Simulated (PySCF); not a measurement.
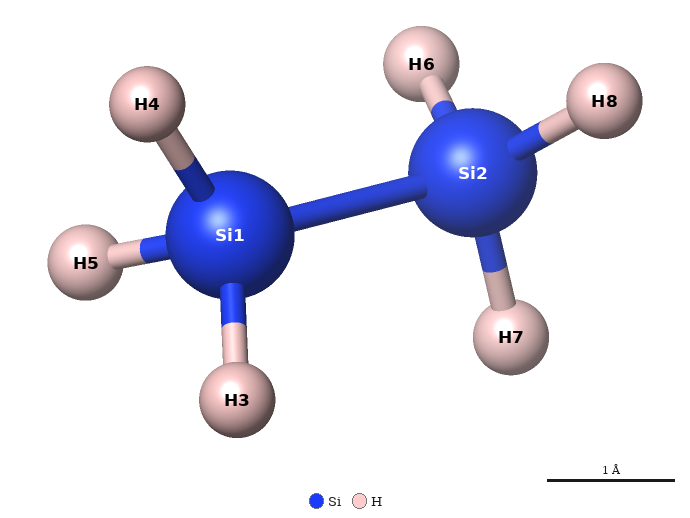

Numbered structure. Geometry: a distorted geometry made from a computed GFN2-xTB structure, not a minimum.

**What is the geometry at Si2?**

Si2 has 4 neighbours (Si1 at 2.31, H6 at 1.44, H7 at 1.46, H8 at 1.50 Å); the arrangement is tetrahedral.

The PBE0/pcSseg-1 NMR shielding run behind this (8 atoms in its input) needed 3.3 s (wall time) on one thread (processor not recorded).
